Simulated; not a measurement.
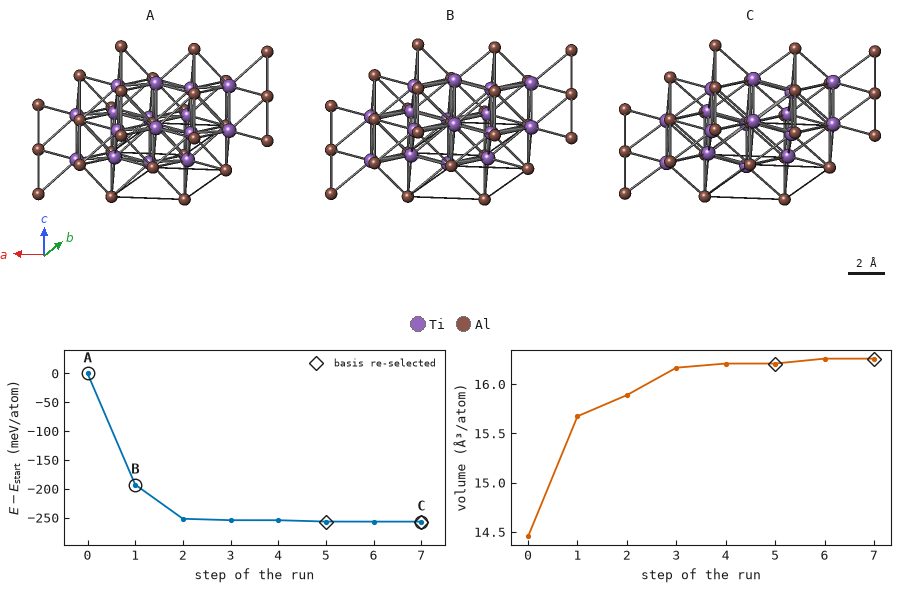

Frames of a relaxation of crystalline Ti₂Al (a generated structure, set up in P-3m1) (coarse preliminary run), marked on the history of the run. A ball-and-stick model of the cell of the calculation, repeated 2 × 2 × 2 with one cell outlined, seen from a free direction.

Level of theory: DFT PBE, scalar-relativistic, plane waves, PAW. Settings: plane-wave cutoff 420 eV; k-point mesh 6 × 6 × 6; occupations gaussian; smearing width 0.1 eV; no spin polarisation; cell and atoms relaxed; force threshold 0.04 eV/Å; at most 70 steps.

Q: What happens along the run?

A: The largest moves relative to the cell, 0.19 Å, are those of Ti atoms. Al stays in place. The volume changes by +12.5 %, with a = b 4.162 → 4.543 Å (+9.2 %), c 2.891 → 2.729 Å (−5.6 %). Among the contacts that change: Al–Ti 2.705 → 2.957 Å, Ti–Ti 2.437 → 2.623 Å, Ti–Ti 2.891 → 2.729 Å, Al–Al 2.891 → 2.729 Å. The space group (tolerance 0.01 Å) goes from P-3m1 (No. 164) to P6/mmm (No. 191). Over 5 accepted moves (7 points after the start) the energy falls by 257 meV per atom. Largest force component: 0.63 eV/Å at the start, 0.00014 eV/Å at the end. The pressure goes from 17.74 to 0.01 GPa. At 2 points the geometry stayed and the basis and grid were re-selected for the new cell (energy shift of 2.3 meV per atom at most each time). Energy changes below include the shifts from bases selected anew. From step 0 to 1: Ti atoms move most (0.07 Å), volume +8.4 %, energy −193 meV per atom. From step 1 to 7: Ti atoms move most (0.12 Å), volume +3.7 %, energy −64.1 meV per atom.

The PBE cell relaxation behind this (3 atoms in its input) took 35 s on one thread of Intel Xeon at 2.5 GHz (Skylake/Cascade Lake), with a peak memory of 0.38 GiB. The command was `dft run input.yaml --threads 1 --pin off --max-ram 2560MiB --backend cpu --events-out ev --progress --plain --runs-dir out`. The host was shared, and the program was a development build.
